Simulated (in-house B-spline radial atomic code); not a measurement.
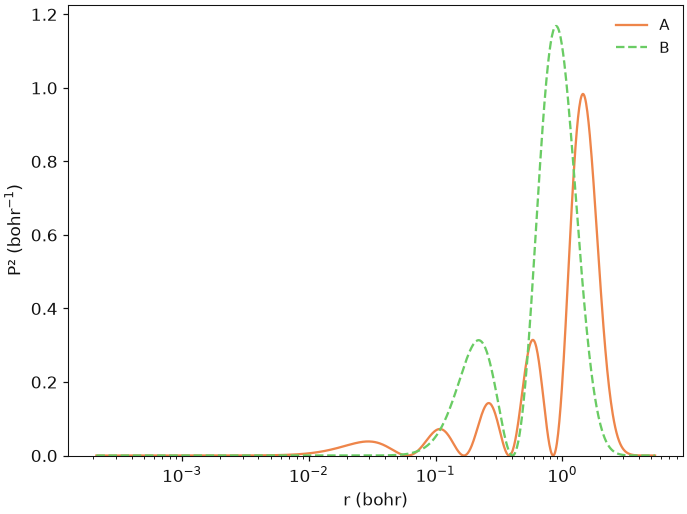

The Am⁸⁺ ion; electrons: [Xe] 4f14 5d10 5f3 6s1 6p5 (open shells shared over both j by 2j + 1). Method: Dirac-Hartree-Fock, average of configuration, Fermi nucleus, basis-set limit; computed with an in-house B-spline radial code.

The plot shows the radial probability densities P² (large components) of 6p3/2 and 5f5/2.

Q: Which curve belongs to which orbital?

Answer: A is 6p3/2; B is 5f5/2. 5f5/2: outer maximum at 0.893 bohr, ⟨r⟩ = 1.05 bohr, 1 node, eigenvalue −121.0 eV; 6p3/2: outer maximum at 1.45 bohr, ⟨r⟩ = 1.54 bohr, 4 nodes, eigenvalue −122.2 eV.

Run time: the run behind this took 1.8 s on one thread (processor not recorded).
